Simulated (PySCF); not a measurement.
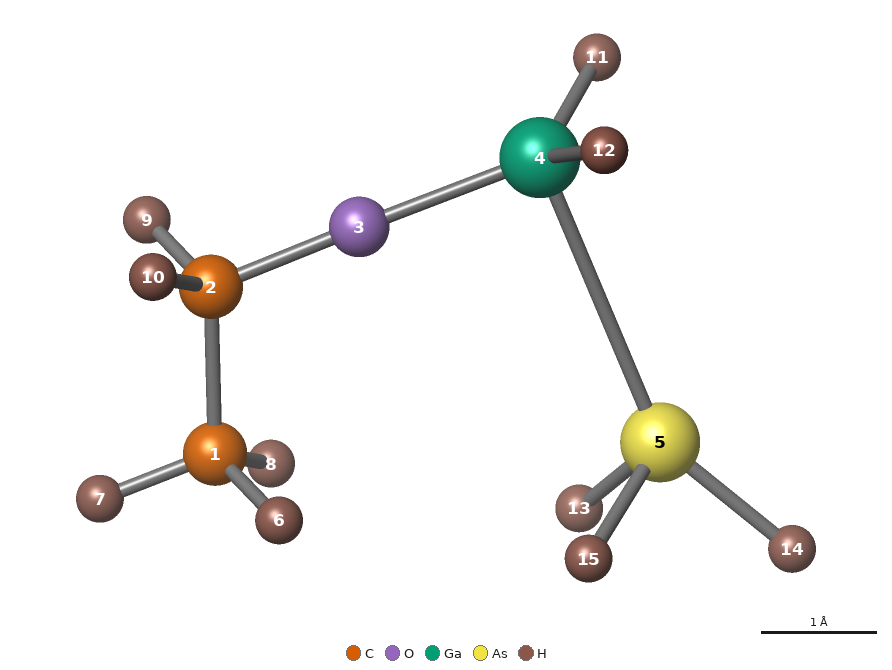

Orthographic view with a scale bar. Geometry: an end point of a reaction path computed with GFN2-xTB.

Write Cartesian coordinates in Å in the frame of the picture: x to the right, y up, z towards the viewer, origin at the mean of the atomic positions.

```xyz
15
C2H10AsGaO
C   -1.68  -0.84  -0.22
C   -1.71   0.62   0.21
O   -0.41   1.15   0.32
Ga   1.17   1.76   0.48
As   2.22  -0.74  -0.28
H   -1.12  -1.42   0.51
H   -2.69  -1.23  -0.30
H   -1.19  -0.93  -1.19
H   -2.28   1.21  -0.53
H   -2.22   0.71   1.18
H    1.67   2.63  -0.69
H    1.73   1.82   1.92
H    1.51  -1.32  -1.46
H    3.38  -1.67  -0.53
H    1.60  -1.76   0.60
```

The PBE0/pcSseg-1 NMR shielding run behind this (15 atoms in its input) took 25 s of wall time on one thread of Intel Xeon Platinum 8375C, with a peak memory of 0.92 GiB. The host was shared, so the time is rough.
